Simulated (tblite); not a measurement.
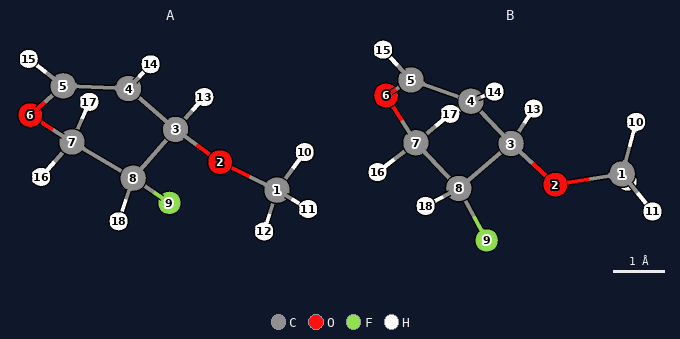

Two geometries of C$_{6}$H$_{9}$FO$_{2}$, drawn at one scale. One is the start of a relaxation, the other its converged end. The picture is a ball-and-stick view, seen from a free direction.

The calculation used GFN2-xTB geometry optimisation, gas phase in tblite 0.8.0. 

Q: Which of the two is the end point?

A: Structure A is the relaxed one. The atom that moves furthest after the best rigid fit is H12 (1.20 Å). Largest moves by element: H 1.20 Å, F 1.01 Å, O 0.58 Å, C 0.38 Å. Near-neighbour distances that change, for instance: O2–C3 1.370 → 1.410 Å, C5–O6 1.389 → 1.356 Å, C1–H12 1.126 → 1.094 Å, C7–H16 1.120 → 1.093 Å. Among the angles between lasting bonds that change: O6–C5–H15 122.7° → 110.9°, C5–O6–C7 123.6° → 114.9°, O2–C3–C8 106.9° → 113.1°. Groups turn about O2–C3 by about 45°, C3–C8 by about 35°, C5–O6 by about 20°. Over 112 geometry steps the energy falls by 0.801 eV.

Timing: the GFN2-xTB geometry optimisation behind this (18 atoms in its input) needed 2.1 s (wall time) on one thread of Intel Xeon at 2.5 GHz, with a peak memory of 0.18 GiB. The host was shared with other jobs, which can slow a run.
